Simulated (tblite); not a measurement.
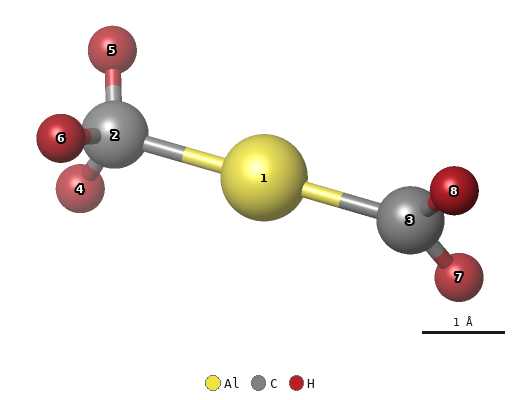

*The structure as given in the input (ball-and-stick view, seen at a tilt; atoms are numbered from 1 in the order of the input). Sticks mark near contacts.*

Bond lengths as drawn: Al–C 1.92 to 1.96 Å and C–H 1.10 Å.

**C2H5Al (charge +1): frequency calculation**

The run: frequency calculation of C2H5Al, charge +1, multiplicity 2. Method and program: GFN2-xTB harmonic vibrations, gas phase (tblite 0.8.0).

Input:
```
{"job": {"kind": "ir", "xc": "GFN2-xTB", "basis": "xTB"}, "charge": 1, "multiplicity": 2}
Al     0.562024    -0.642788     0.075041
C      2.053081     0.618387     0.248718
C     -0.900383    -1.873667    -0.095727
H      2.015226     1.387908    -0.538950
H      3.021865     0.097493     0.167022
H      2.028055     1.126614     1.226599
H     -1.536554    -1.938943    -0.984962
H     -1.196041    -2.581848     0.685960
```

The first line tells a small driver script what to run in tblite; the rest is the geometry in Å.

Hardware: 1 CPU thread, shared host.

Command:
```bash
OMP_NUM_THREADS=1 python <driver script> task.json out
```

Output:
```
mode    cm-1     km/mol
  1      -9.6      0.05
  2     225.2      1.16
  3     239.9      7.04
  4     435.7    154.07
  5     524.7     19.39
  6     563.7      0.18
  7     614.9     54.41
  8     637.9    104.81
  9     835.0     74.79
 10    1210.5      5.40
 11    1252.8      0.36
 12    1323.4     25.58
 13    1325.4     23.82
 14    2862.1     23.05
 15    2870.7     18.71
 16    2877.4     15.01
 17    2902.3     38.84
 18    2923.3     29.19
ZPE 141.366  H(298)-E 159.212  G(298)-E 66.769 kJ/mol  S 310.05 J/(mol K)
```

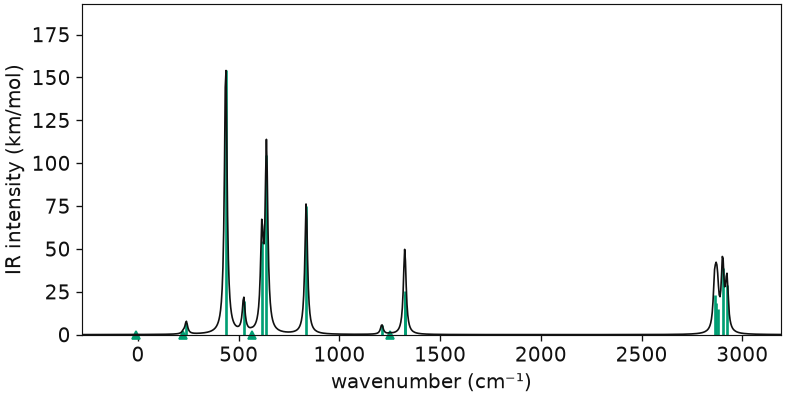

*Harmonic infrared spectrum, unscaled: sticks (degenerate modes added up, dark ones marked on the axis) with a Lorentzian envelope of 16 cm⁻¹ full width, scaled to the tallest stick; imaginary modes are drawn at negative wavenumbers.*

18 modes from 10i to 2923 cm⁻¹, 1 imaginary beyond 8i (10i cm⁻¹): not a clean minimum; so soft a mode can be a shallow saddle, an incomplete relaxation or noise of the force constants. The strongest line is at 436 cm⁻¹ (154 km/mol).

Summary:

```json
{"quantity": "outcome", "value": "converged"}
{"quantity": "total energy", "value": "−200.1306 eV"}
{"quantity": "zero-point energy", "value": "33.7870 kcal/mol"}
{"quantity": "peak memory", "value": "0.36 GiB"}
```

Run time: a run of the GFN2-xTB harmonic vibrations calculation behind this (8 atoms in its input) took 0.45 s of wall time on one thread of Intel Xeon Platinum 8175M. The machine was shared, so the time is rough.
